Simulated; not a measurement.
**1 ML Fe on Mo(001), 3 substrate layers: parallel and opposed starts**

Wanted: the moments of 1 ML Fe on Mo(001), 3 substrate layers and the energy of each order that was tried.

Method: PBE; plane-wave spin-polarised DFT, collinear, PAW, relaxation of atoms; PAW set soft_1.

### 1. Set-up

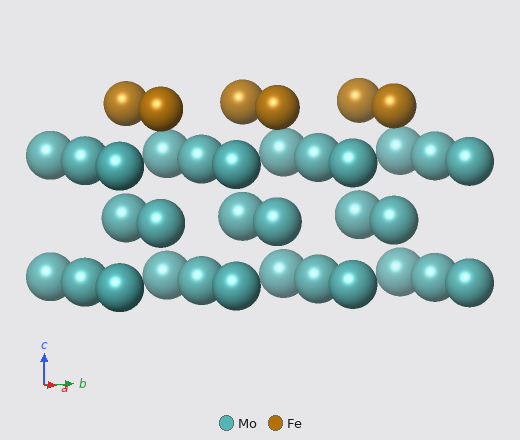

The cell as given, from the side, with the c axis up (molybdenum teal, iron orange). 2×3×1 cells are drawn. Some periodic images of atoms are drawn too.

The cell holds 4 atoms: 3 Mo and 1 Fe. Cell: a = 3.147 Å, b = 3.147 Å, c = 18.535 Å, α = 90.0°, β = 90.0°, γ = 90.0°. pseudomorphic film on a typed substrate lattice, hard-sphere layer spacings, unrelaxed, 14 A of vacuum. Vacuum lies along c.

### 2. A first, coarse relaxation

The atoms that the input leaves free are moved downhill until their forces fall under the threshold; the cell stays fixed.

The input, input.yaml:

```yaml
crystal:
  lattice:
    - [3.14683, 0.0, 0.0]
    - [0.0, 3.14683, 0.0]
    - [0.0, 0.0, 18.534941]
  atoms:
    - { symbol: Mo, position: [0.0, 0.0, 0.377665] }
    - { symbol: Mo, position: [0.5, 0.5, 0.462554] }
    - { symbol: Mo, position: [0.0, 0.0, 0.547443] }
    - { symbol: Fe, position: [0.5, 0.5, 0.622335], spin: 2.8 }
magnetization:
  spin_polarized: true
kpoints:
  mp_grid: { grid: [8, 8, 1] }
hamiltonian:
  xc: pbe
  pseudopotentials: { kind: paw, paw: { folder: soft_1 } }
scf:
  occupations: { method: fermi_dirac, width: 0.05 }
  lower_state_search: "off"
relax:
  adjacent_minimum: "off"
  f_tol: 0.05
  max_steps: 40
```

On the command line:

```sh
$ dft run input.yaml --threads 4 --pin off --max-ram 8192MiB --backend cpu --events-out ev --progress --plain --runs-dir out
```

Numbers of over 12 decimals in the logs are rounded to 6 here.

The program printed:

```text
Engine: dft, aarch64-unknown-linux-gnu
Pseudopotentials: kind: paw
Pseudopotential: Mo, paw, valence charge 14, recommended cutoff 420 eV (normal), soft_1/Mo.paw
Pseudopotential: Fe, paw, valence charge 16, recommended cutoff 420 eV (normal), soft_1/Fe.paw
Functional definition: PBE
  parameter kappa = 0.804
  parameter beta = 0.066725
  exchange = pbe_x(kappa = kappa, mu = beta*pi^2/3)
  correlation = pbe_c(beta = beta)
Crystal: 4 atoms, lattice volume = 183.543 Å³
Basis set: ecut = 420 eV, 3629 PW (Γ), exchange–correlation on 48×48×250 points (8 copies of the dense FFT grid, shifted against one another)
Bands: 37, of which v1, the nominal top of the filled ones, is band 29 counted from 1 (28 counted from 0)
Symmetry: 8 space group operations
Space group: P4mm (ITA 99), of the structure as read, at distance tolerance 5.7e-5 Å
Magnetic group: BNS 99.163 (UNI 823), of the structure as read, at distance tolerance 5.7e-5 Å
k-points: 15 of 64
Non-local potential: Mo, projectors of the file, l = 0: 3, l = 1: 2, l = 2: 2, l = 3: 1
Non-local potential: Fe, projectors of the file, l = 0: 3, l = 1: 2, l = 2: 3, l = 3: 1
PAW form: soft (Blöchl's): semilocal exchange-correlation on the pseudo side does not see the compensation charge
PAW one-centre angular grid: Mo, 590 points (default); XC on 64 Gauss nodes
PAW one-centre angular grid: Fe, 590 points (default); XC on 64 Gauss nodes
Initial density: superposition of atomic densities (neutral atoms: chi_scale 0, normalization atom)
Starting moments: Σ|m| = 2.8 μB on 1 of 4 sites
Initial wavefunctions: pseudopotential atomic-orbital guess
Functional: x = pbe(κ = 0.804, μ = 0.219515), c = pbe(β = 0.066725)
SCF iter   1: F=—  HF=-19350.426400 eV  |F-HF|=—  |Δ(HF+E_count)|=         —  Δρ=1.15e-1 (↑4.27e-2 ↓1.15e-1)  dr2=1.52e2  dr2_m=3.35e0  M=1.485 μB ∫|m|=1.619 μB  β_m=0.30  ethr=3.10e-3  ⟨swp⟩=8.4  Hψ=5086  notcnv=0
preconditioner: auto → LDOS  [metal: Δε(μ)=0.042 eV  Ē_g=4.548 eV  σ=0.050 eV  W_gap=0.20  n_scr=40 (ndim 8)  ℏωp=14.0 eV  f_vac=0.555  D(μ)=3.42/eV (n_scr^D=10)]
spin=Collinear: LDOS preconditioning applied to the charge; magnetization (m = ρ↑ − ρ↓) channel mixes plain (no charge-response kernel on spin).
SCF iter   2: F=—  HF=-19345.470376 eV  |F-HF|=—  |Δ(HF+E_count)|=    4.96e0  Δρ=3.45e-2 (↑2.19e-2 ↓3.45e-2)  dr2=1.46e1  dr2_m=3.61e-1  M=1.468 μB ∫|m|=2.091 μB  β_m=0.30  ethr=3.10e-3  ⟨swp⟩=3.9  Hψ=2989  notcnv=0  defer=25
SCF iter   3: F=—  HF=-19344.567339 eV  |F-HF|=—  |Δ(HF+E_count)|=   9.03e-1  Δρ=1.30e-2 (↑1.23e-2 ↓1.30e-2)  dr2=1.73e0  dr2_m=7.15e-2  M=1.736 μB ∫|m|=2.692 μB  β_m=1.00  ethr=3.10e-3  ⟨swp⟩=2.3  Hψ=1827  notcnv=0  defer=21
SCF iter   4: F=—  HF=-19344.593689 eV  |F-HF|=—  |Δ(HF+E_count)|=   2.64e-2  Δρ=6.84e-3 (↑6.84e-3 ↓4.67e-3)  dr2=2.79e-1  dr2_m=1.07e-2  M=1.631 μB ∫|m|=2.927 μB  β_m=1.00  ethr=2.98e-3  ⟨swp⟩=2.2  Hψ=1495  notcnv=0  defer=14
SCF iter   5: F=—  HF=-19344.614719 eV  |F-HF|=—  |Δ(HF+E_count)|=   2.10e-2  Δρ=1.21e-2 (↑2.70e-3 ↓1.21e-2)  dr2=9.85e-1  dr2_m=7.15e-2  M=1.761 μB ∫|m|=3.281 μB  β_m=1.00  ethr=4.80e-4  ⟨swp⟩=2.2  Hψ=1786  notcnv=0  defer=12
SCF iter   6: F=—  HF=-19344.600663 eV  |F-HF|=—  |Δ(HF+E_count)|=   1.41e-2  Δρ=1.73e-3 (↑1.73e-3 ↓1.02e-3)  dr2=5.35e-2  dr2_m=9.70e-4  M=1.705 μB ∫|m|=3.316 μB  β_m=0.30  ethr=4.80e-4  ⟨swp⟩=2.0  Hψ=1380  notcnv=0  defer=12
SCF iter   7: F=—  HF=-19344.620934 eV  |F-HF|=—  |Δ(HF+E_count)|=   2.03e-2  Δρ=2.31e-3 (↑8.07e-4 ↓2.31e-3)  dr2=4.79e-2  dr2_m=1.86e-3  M=1.725 μB ∫|m|=3.384 μB  β_m=1.00  ethr=9.22e-5  ⟨swp⟩=1.9  Hψ=1443  notcnv=0  defer=11
SCF iter   8: F=—  HF=-19344.630414 eV  |F-HF|=—  |Δ(HF+E_count)|=   9.48e-3  Δρ=5.77e-4 (↑4.34e-4 ↓5.77e-4)  dr2=1.60e-3  dr2_m=2.87e-4  M=1.695 μB ∫|m|=3.425 μB  β_m=0.30  ethr=8.26e-5  ⟨swp⟩=1.1  Hψ=1131  notcnv=0  defer=11
SCF iter   9: F=—  HF=-19344.638434 eV  |F-HF|=—  |Δ(HF+E_count)|=   8.02e-3  Δρ=6.90e-4 (↑6.90e-4 ↓5.14e-4)  dr2=5.91e-3  dr2_m=3.17e-4  M=1.687 μB ∫|m|=3.437 μB  β_m=0.30  ethr=2.77e-6  ⟨swp⟩=2.4  Hψ=2022  notcnv=0  defer=11
Mixer restart at iter 9: flushing history
spin-set hold released at iteration 9 (site moments contracting): the magnetisation degrees of freedom join the quasi-Newton model from the next iteration; the mixer history was flushed
SCF iter  10: F=—  HF=-19344.642290 eV  |F-HF|=—  |Δ(HF+E_count)|=   3.86e-3  Δρ=8.52e-4 (↑8.52e-4 ↓6.93e-4)  dr2=8.24e-4  dr2_m=9.89e-4  M=1.699 μB ∫|m|=3.468 μB  β_m=0.65  ethr=2.77e-6  ⟨swp⟩=1.2  Hψ=1104  notcnv=0  defer=11
SCF iter  11: F=—  HF=-19344.647280 eV  |F-HF|=—  |Δ(HF+E_count)|=   4.99e-3  Δρ=2.20e-3 (↑9.59e-4 ↓2.20e-3)  dr2=9.33e-3  dr2_m=4.10e-3  M=1.731 μB ∫|m|=3.553 μB  β_m=0.82  ethr=1.42e-6  ⟨swp⟩=2.2  Hψ=2011  notcnv=0  defer=11
SCF iter  12: F=—  HF=-19344.648729 eV  |F-HF|=—  |Δ(HF+E_count)|=   1.45e-3  Δρ=1.05e-3 (↑1.05e-3 ↓7.91e-4)  dr2=1.35e-3  dr2_m=1.30e-3  M=1.743 μB ∫|m|=3.603 μB  β_m=0.45  ethr=1.42e-6  ⟨swp⟩=2.8  Hψ=1934  notcnv=0  defer=11
SCF iter  13: F=—  HF=-19344.649271 eV  |F-HF|=—  |Δ(HF+E_count)|=   5.42e-4  Δρ=9.24e-4 (↑2.43e-4 ↓9.24e-4)  dr2=3.60e-3  dr2_m=3.46e-4  M=1.766 μB ∫|m|=3.665 μB  β_m=0.91  ethr=1.42e-6  ⟨swp⟩=2.1  Hψ=2033  notcnv=0  defer=11
SCF iter  14: F=—  HF=-19344.649901 eV  |F-HF|=—  |Δ(HF+E_count)|=   6.30e-4  Δρ=1.86e-4 (↑1.86e-4 ↓1.49e-4)  dr2=1.09e-4  dr2_m=2.95e-5  M=1.775 μB ∫|m|=3.724 μB  β_m=0.96  ethr=1.42e-6  ⟨swp⟩=2.4  Hψ=1791  notcnv=0  defer=12
SCF iter  15: F=-19344.649929 eV  HF=-19344.649942 eV  |F-HF|=1.26e-5  |Δ(HF+E_count)|=   4.08e-5  Δρ=1.00e-4 (↑1.00e-4 ↓9.88e-5)  dr2=2.77e-5  dr2_m=1.28e-5  M=1.770 μB ∫|m|=3.731 μB  ethr=1.08e-7  ⟨swp⟩=2.6  Hψ=4391  notcnv=0
SCF 1 converged in 15 iterations: F = -19344.649929 eV  dr2 = 2.77e-5
[...]
relax step   1: F+E_penalty+E_count = -19344.64992899 eV  Δ(F+E_penalty+E_count) = +0.000e0 eV  max|allowed force component| = 1.543e0 eV/Å  Δτ_max = 0.0000 Å  (15 SCF iters, dr2 threshold 6.25e-5 eV, accepted)
[...]
relax step   2: F+E_penalty+E_count = -19344.83942550 eV  Δ(F+E_penalty+E_count) = -1.895e-1 eV  max|allowed force component| = 1.063e0 eV/Å  Δτ_max = 0.1949 Å  (9 SCF iters, dr2 threshold 1.00e-4 eV, accepted)
[...]
relax step   4: F+E_penalty+E_count = -19344.90303840 eV  Δ(F+E_penalty+E_count) = -3.331e-3 eV  max|allowed force component| = 1.825e-2 eV/Å  Δτ_max = 0.0222 Å  (9 SCF iters, dr2 threshold 2.59e-6 eV, accepted)
[...]
relax step   5: F+E_penalty+E_count = -19344.90303953 eV  Δ(F+E_penalty+E_count) = -1.128e-6 eV  max|allowed force component| = 1.791e-2 eV/Å  Δτ_max = 0.0000 Å  (5 SCF iters, accepted)
SCF converged after 5 iterations
Magnetization: 1.4075 μB (29.7037 up, 28.2963 down)
Absolute magnetization: 2.8218 μB (∫|ρ↑−ρ↓|, with the PAW one-centre terms)
Spin contamination: 0.4663 ħ² per cell (⟨S²⟩ above its minimum at these occupations)
Per-site moments (μB) at R_I (Å): [(-0.177344, 1.078358), (0.013802, 1.078358), (-0.266418, 1.043820), (1.931393, 1.043820)]
Free energy (F): -19344.903040 eV
Harris-Foulkes:  -19344.903040 eV  (|F-HF|=5.05e-8)
Internal energy: -19344.872108 eV  (E = F + TS)
E sigma→0 (E₀):  -19344.887574 eV
Entropy (-TS):   -0.030932 eV (-7.733 meV/atom)
Fermi energy:    3.784586 eV
--- Per-component energies (eV) ---
  E_band       = -1326.464311
  E_kinetic    = 1593.168950
  E_local      = -49720.417140  (includes V_loc(G=0)·N_el)
  E_nonlocal   = 740.180287
  E_hartree    = 23832.662161
  E_xc         = -634.582503
  E_vxc        = -794.742408  (∫ρ·V_xc dr)
  E_paw        = -11020.406710  (= ΣΔE_a)
  E_vpaw       = -809.981217  (= ΣTr[D̂ρ^β])
  E_aug_tail   = -0.000867  (compensation charges beyond the density's cutoff)
  E_ewald      = 15864.523715
  E_smearing   = -0.030932  (= −TS)
  E_closure    = 0.000000  (closes the sum)
  Σ components = -19344.903040   (vs F -19344.903040, Δ=0.00e0)
--- Forces (eV/Å), atoms counted from 1 ---
  atom   1  Mo    -0.00000000     0.00000000    -0.01794189
  atom   2  Mo     0.00000000     0.00000000     0.00992216
  atom   3  Mo     0.00000000     0.00000000    -0.00329965
  atom   4  Fe     0.00000000     0.00000000     0.01119957
  max |Σ_I F_I| component: 1.20e-4 eV/Å
--- Relaxed structure (5 steps of the walk, 5 accepted, 0 SCFs on fresh bases) ---
  F+E_penalty+E_count = -19344.90303953 eV   max|allowed force component| = 1.791e-2 eV/Å
  atoms:
    - { symbol: Mo, position: [0, 0.0, 0.385582] }
    - { symbol: Mo, position: [0.5, 0.5, 0.459612] }
    - { symbol: Mo, position: [0, 0.0, 0.549895] }
    - { symbol: Fe, position: [0.5, 0.5, 0.614908] }
```

It took 20 s on 4 threads of Arm Neoverse V1, shared host; peak memory 0.48 GiB.

The steps of the relaxation:

```csv
step,energy less that of the first step (eV),largest force component (eV/Å)
1,0.0000,1.5430
2,-0.1895,1.0631
3,-0.2498,0.2034
4,-0.2531,0.0183
5,-0.2531,0.0179
```

The run keeps the 8 symmetry operations that it works with, so distortions that break them were not tested.

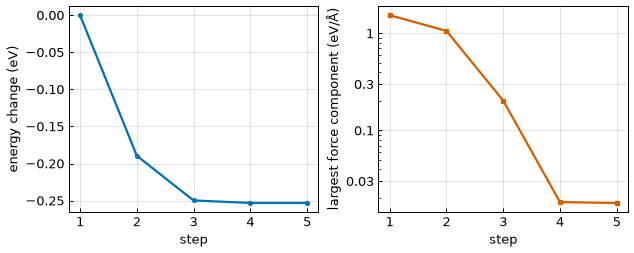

Energy and largest force along the relaxation.

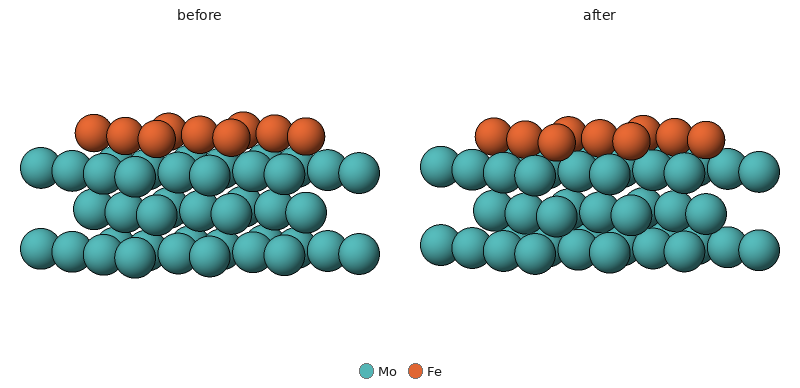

The structure before and after the relaxation, drawn at the same scale.

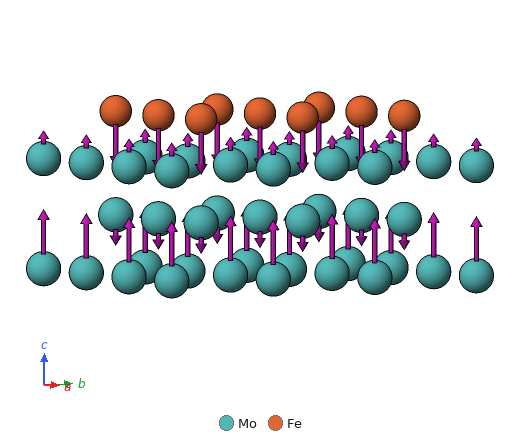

Displacements in the relaxation, exaggerated; the longest in the cell stands for 0.15 Å. 3×3×1 cells are drawn. Some periodic images of atoms are drawn too.

The atoms that moved most (Å):

```csv
atom,dx,dy,dz,length
Mo1,0.000,0.000,0.147,0.147
Fe4,0.000,0.000,-0.138,0.138
Mo2,0.000,0.000,-0.055,0.055
Mo3,0.000,0.000,0.045,0.045
```

The relaxation ends 63 meV an atom lower, with a largest force component of 0.018 eV/Å.

### 3. Relaxing the structure

Starting from the last geometry, the atoms are relaxed further.

input.yaml, the sections that differ from step 2:

```yaml
crystal:
  lattice:
    - [3.14683, 0.0, 0.0]
    - [0.0, 3.14683, 0.0]
    - [0.0, 0.0, 18.534941]
  atoms:
    - { symbol: Mo, position: [0.0, 0.0, 0.3855818] }
    - { symbol: Mo, position: [0.5, 0.5, 0.45961203] }
    - { symbol: Mo, position: [0.0, 0.0, 0.54989539] }
    - { symbol: Fe, position: [0.5, 0.5, 0.61490778], spin: 2.8 }
kpoints:
  mp_grid: { grid: [12, 12, 1] }
relax:
  adjacent_minimum: "off"
  f_tol: 0.01
  max_steps: 60
# magnetization, hamiltonian, scf: as in step 2
```

The program printed:

```text
[...]
Crystal: 4 atoms, lattice volume = 183.543 Å³
Basis set: ecut = 420 eV, 3629 PW (Γ), exchange–correlation on 48×48×250 points (8 copies of the dense FFT grid, shifted against one another)
Bands: 37, of which v1, the nominal top of the filled ones, is band 29 counted from 1 (28 counted from 0)
Symmetry: 8 space group operations
[...]
k-points: 28 of 144
[...]
Starting moments: Σ|m| = 2.8 μB on 1 of 4 sites
[...]
SCF iter   1: F=—  HF=-19350.259967 eV  |F-HF|=—  |Δ(HF+E_count)|=         —  Δρ=1.09e-1 (↑3.94e-2 ↓1.09e-1)  dr2=1.13e2  dr2_m=3.10e0  M=1.500 μB ∫|m|=1.647 μB  β_m=0.30  ethr=3.10e-3  ⟨swp⟩=8.9  Hψ=9949  notcnv=0
[...]
SCF iter  15: F=-19344.892179 eV  HF=-19344.892179 eV  |F-HF|=3.63e-7  |Δ(HF+E_count)|=   1.43e-8  Δρ=1.32e-5 (↑1.32e-5 ↓6.40e-6)  dr2=4.27e-7  dr2_m=9.52e-8  M=1.312 μB ∫|m|=2.796 μB  ethr=4.31e-9  ⟨swp⟩=3.0  Hψ=7381  notcnv=0
SCF 1 converged in 15 iterations: F = -19344.892179 eV  dr2 = 4.27e-7
[...]
relax step   1: F+E_penalty+E_count = -19344.89217858 eV  Δ(F+E_penalty+E_count) = +0.000e0 eV  max|allowed force component| = 8.437e-2 eV/Å  Δτ_max = 0.0000 Å  (15 SCF iters, dr2 threshold 2.50e-6 eV, accepted)
[...]
relax step   2: F+E_penalty+E_count = -19344.89273792 eV  Δ(F+E_penalty+E_count) = -5.593e-4 eV  max|allowed force component| = 3.915e-2 eV/Å  Δτ_max = 0.0054 Å  (9 SCF iters, dr2 threshold 4.45e-7 eV, accepted)
[...]
relax step   4: F+E_penalty+E_count = -19344.89292337 eV  Δ(F+E_penalty+E_count) = -2.543e-5 eV  max|allowed force component| = 9.114e-3 eV/Å  Δτ_max = 0.0028 Å  (9 SCF iters, accepted)
SCF converged after 9 iterations
Magnetization: 1.2693 μB (29.6346 up, 28.3654 down)
Absolute magnetization: 2.6687 μB (∫|ρ↑−ρ↓|, with the PAW one-centre terms)
[...]
Per-site moments (μB) at R_I (Å): [(-0.172324, 1.077500), (0.00301722, 1.077500), (-0.261771, 1.040193), (1.803443, 1.040193)]
Free energy (F): -19344.892923 eV
[...]
Internal energy: -19344.862102 eV  (E = F + TS)
E sigma→0 (E₀):  -19344.877513 eV
Entropy (-TS):   -0.030822 eV (-7.705 meV/atom)
Fermi energy:    3.764141 eV
[...]
--- Forces (eV/Å), atoms counted from 1 ---
  atom   1  Mo     0.00000000     0.00000000     0.00907473
  atom   2  Mo     0.00000000     0.00000000    -0.00101547
  atom   3  Mo    -0.00000000     0.00000000    -0.00724016
  atom   4  Fe    -0.00000000     0.00000000    -0.00097608
  max |Σ_I F_I| component: 1.57e-4 eV/Å
--- Relaxed structure (4 steps of the walk, 4 accepted, 0 SCFs on fresh bases) ---
  F+E_penalty+E_count = -19344.89292337 eV   max|allowed force component| = 9.114e-3 eV/Å
  atoms:
    - { symbol: Mo, position: [0, 0.0, 0.385729] }
    - { symbol: Mo, position: [0.5, 0.5, 0.459545] }
    - { symbol: Mo, position: [0, 0.0, 0.550357] }
    - { symbol: Fe, position: [0.5, 0.5, 0.614367] }
```

Wall time 34 s (4 threads); peak memory 0.58 GiB.

Relaxation path:

```csv
step,energy less that of the first step (eV),largest force component (eV/Å)
1,0.0000,0.0844
2,-0.0006,0.0392
3,-0.0007,0.0136
4,-0.0007,0.0091
```

Forces are held to the 8 operations that the run works with; a distortion that breaks them can't arise in this run.

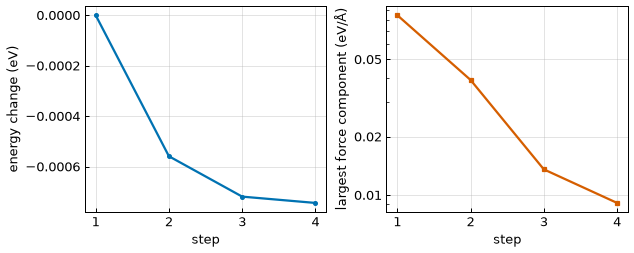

Energy and largest force along the relaxation.

The atoms that moved most (Å):

| atom | dx | dy | dz | length |
| --- | --- | --- | --- | --- |
| Fe4 | 0.000 | 0.000 | -0.010 | 0.010 |
| Mo3 | 0.000 | 0.000 | 0.009 | 0.009 |

### 4. Order 1, typed as ferro +

The first start has every moment pointing the same way.

input.yaml, the sections that differ from step 3:

```yaml
crystal:
  lattice:
    - [3.14683, 0.0, 0.0]
    - [0.0, 3.14683, 0.0]
    - [0.0, 0.0, 18.534941]
  atoms:
    - { symbol: Mo, position: [0.0, 0.0, 0.38572891] }
    - { symbol: Mo, position: [0.5, 0.5, 0.4595449] }
    - { symbol: Mo, position: [0.0, 0.0, 0.55035655] }
    - { symbol: Fe, position: [0.5, 0.5, 0.61436664], spin: 2.8 }
scf:
  occupations: { method: fermi_dirac, width: 0.05 }
checkpoint:
  write: ground.run
  compress: false
  write_wavefunctions: false
  write_every: 100000
# magnetization, kpoints, hamiltonian: as in step 3
# relax: removed
```

The program printed:

```text
[...]
Crystal: 4 atoms, lattice volume = 183.543 Å³
Basis set: ecut = 420 eV, 3629 PW (Γ)
Bands: 37, of which v1, the nominal top of the filled ones, is band 29 counted from 1 (28 counted from 0)
Symmetry: 8 space group operations
[...]
k-points: 28 of 144
[...]
Starting moments: Σ|m| = 2.8 μB on 1 of 4 sites
[...]
SCF iter   1: F=—  HF=-19346.971055 eV  |F-HF|=—  |Δ(HF+E_count)|=         —  Δρ=3.16e-2 (↑2.94e-2 ↓3.16e-2)  dr2=2.10e1  dr2_m=1.06e-1  M=2.276 μB ∫|m|=2.787 μB  β_m=0.30  ethr=3.10e-3  ⟨swp⟩=8.9  Hψ=9981  notcnv=0
[...]
SCF iter  15: F=-19344.892931 eV  HF=-19344.892931 eV  |F-HF|=2.76e-8  |Δ(HF+E_count)|=   1.59e-9  Δρ=1.82e-6 (↑1.74e-6 ↓1.82e-6)  dr2=2.78e-8  dr2_m=2.34e-10  M=1.269 μB ∫|m|=2.664 μB  ethr=1.75e-11  ⟨swp⟩=1.1  Hψ=6074  notcnv=0
SCF 1 converged in 15 iterations: F = -19344.892931 eV  dr2 = 2.78e-8
[...]
SCF converged after 15 iterations
Magnetization: 1.2692 μB (29.6346 up, 28.3654 down)
Absolute magnetization: 2.6691 μB (∫|ρ↑−ρ↓|, with the PAW one-centre terms)
[...]
Per-site moments (μB) at R_I (Å): [(-0.172474, 1.077500), (0.0030852, 1.077500), (-0.261793, 1.040193), (1.803564, 1.040193)]
Free energy (F): -19344.892931 eV
[...]
Internal energy: -19344.862107 eV  (E = F + TS)
E sigma→0 (E₀):  -19344.877519 eV
Entropy (-TS):   -0.030824 eV (-7.706 meV/atom)
Fermi energy:    3.764184 eV
[...]
```

It took 14 s on 4 threads; peak memory 0.6 GiB; 54 s of CPU time.

In the SCF lines HF is the Harris–Foulkes energy and dr2 the Hartree energy of the density residual, in eV; the loop may stop once dr2 is under the threshold and the program's other checks hold. Hψ counts applications of the Hamiltonian.

Site moment by atom:

```csv
atom,site moment (μB)
Mo1,-0.17
Mo2,0.00
Mo3,-0.26
Fe4,1.80
```

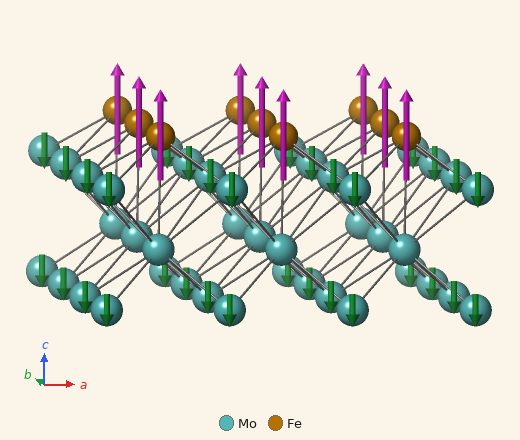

Site moment as arrows, the longest 1.80 μB. Up and down stand for the sign. Arrows give size and sign along the axis of quantisation, drawn up and down the page. Each arrow also spans its atom, so small moments look longer than they are. The two directions have two colours. 3×3×1 cells are drawn. Some periodic images of atoms are drawn too.

The run ends ferromagnetic, with moments up to 1.80 μB.

[end of part 1 of 2]

[Logs and program files are shortened in this print: banners, set-up blocks, solver, clock and traceback lines can be left out without a mark of their own.]

[Logs are printed without paths, hosts, clocks, repeated set-up lines and the standing remarks that a program may print on its own settings, such as how far it seeks lower states.]

[Hosts, paths, dates, database ids (printed as entryN), source tags and the programs' standing remarks are cut or masked in the printed files.]

[Where a cell is said to come from a database of computed structures, the database is the Materials Project.]
